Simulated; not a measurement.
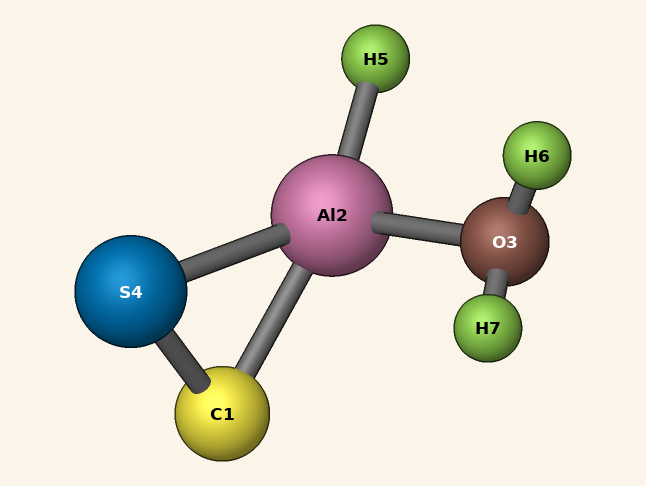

The questions are on Mulliken charges. The computed structure is the end point of a PBE0-D4/def2-TZVP optimisation. No frequency run is at hand to confirm it as a minimum. Level of theory: RKS PBE0-D4/def2-TZVP.

Which atom carries the highest charge (most positive or least negative)?

Answer. H6, H7 (0.38 e).

And the lowest?

Answer. O3 (−0.48 e).

List the Mulliken charges.

```json
{"atom": "C1", "value (e)": "−0.32"}
{"atom": "Al2", "value (e)": "0.23"}
{"atom": "O3", "value (e)": "−0.48"}
{"atom": "S4", "value (e)": "−0.10"}
{"atom": "H5", "value (e)": "−0.09"}
{"atom": "H6", "value (e)": "0.38"}
{"atom": "H7", "value (e)": "0.38"}
```

Mulliken values depend strongly on the basis set and can even reverse the polarity of a bond.

The PBE0-D4/def2-TZVP run behind this (7 atoms in its input) took 48 s of wall time on 2 threads of Arm Neoverse V2. The host was shared, and the program was a development build.
